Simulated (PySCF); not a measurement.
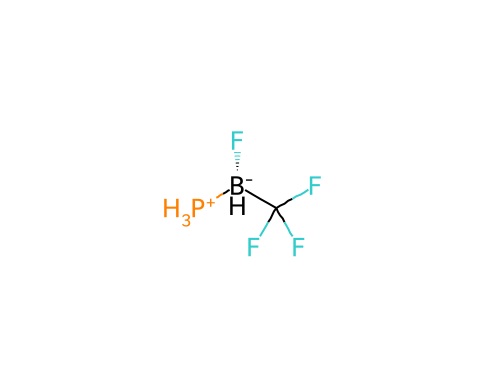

The geometry was computed by an optimisation with GFN2-xTB. No frequency run is at hand to confirm it as a minimum. Method: B3LYP/def2-SVPD, gas phase (PySCF 2.14.0). Excitations: vertical, linear response.

Computed properties:

The species is CH₄BF₄P (`F[B@@H-]([PH3+])C(F)(F)F`).
- dipole moment: 5.59 D
- HOMO energy (Kohn–Sham orbital): −8.67 eV
- LUMO energy (Kohn–Sham orbital): −0.53 eV
- HOMO–LUMO gap: 8.14 eV
- mean static polarisability: 56.8 bohr³
- lowest vertical singlet excitation: 7.11 eV
- its oscillator strength: 0.001
- brightest of the 8 lowest singlets: 8.39 eV
- its oscillator strength: 0.24

The geometry is semi-empirical. Around B, P such bond lengths and angles can be off by a tenth of an ångström or more and by several degrees, and values that hang on the shape move with them.

The TDDFT B3LYP/def2-SVPD run behind this (11 atoms in its input) took 21 s on one thread of Arm Neoverse V2, with a peak memory of 0.74 GiB. The host was shared, so the time is rough.
